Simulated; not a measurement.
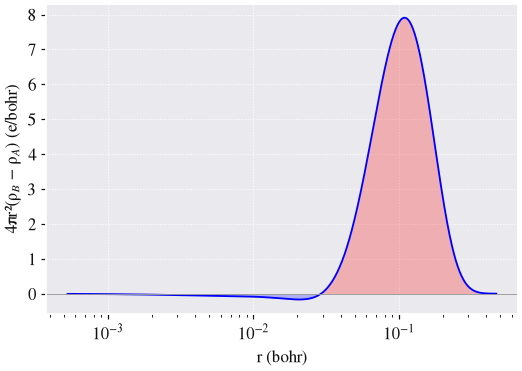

Two charge states of americium were computed: Am⁷²⁺ in [Ar] 3d5 (3d3/2: 4, 3d5/2: 1); Am⁷³⁺ in [Ar] 3d4 (3d3/2: 4). Method: Dirac Kohn-Sham, LDA (Slater exchange, VWN5 correlation), spin-unpolarised, spherical densities, finite nucleus; computed with the in-house radial solver.

The plot shows the radial density of run B less that of run A; on the logarithmic r axis, areas aren't charges.

Q: Which run is A and which is B? Where does the charge move?

Answer: A is Am⁷³⁺ in [Ar] 3d4 (3d3/2: 4); B is Am⁷²⁺ in [Ar] 3d5 (3d3/2: 4, 3d5/2: 1). B holds 1.0 electrons more than A where the difference is positive (most at r = 0.11 bohr) and hardly less anywhere, a net change of +1. The energy of B less that of A is −8953 eV.

Two timed runs behind this needed 0.07 s of wall time each, on one thread (processor not recorded).
